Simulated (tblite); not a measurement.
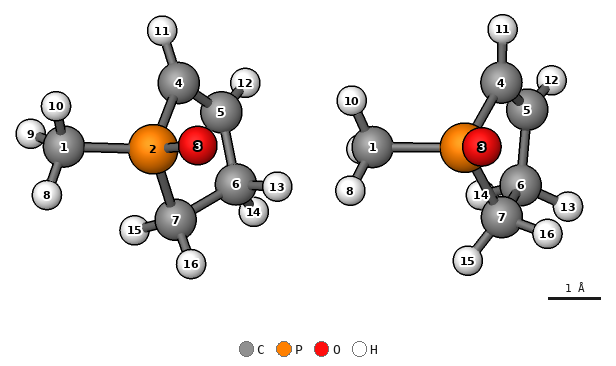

Two geometries of C5H9OP, drawn at one scale. One is the start of a relaxation, the other its converged end. Style: ball-and-stick. Shown from a free direction.

The calculation used tblite 0.8.0, GFN2-xTB geometry optimisation, gas phase. 

Question: Which geometry has the lower energy?

Answer: The right one is the relaxed one. The energy falls by 7.65 kcal/mol in 130 geometry steps. H14 moves most after the best rigid fit: 1.63 Å. Largest moves by element: H 1.63 Å, O 0.71 Å, C 0.55 Å, P 0.30 Å. Among the contacts that change: C1–P2 1.794 → 1.835 Å, C5–C6 1.461 → 1.501 Å, C5–H12 1.107 → 1.081 Å, C1–H8 1.110 → 1.089 Å. Bond angles that change, for instance: P2–C7–C6 96.1° → 106.1°, O3–P2–C4 108.5° → 118.3°, C1–P2–C4 112.9° → 106.4°. Groups turn about C6–C7 by about 70°, P2–C7 by about 60°, C5–C6 by about 50°.
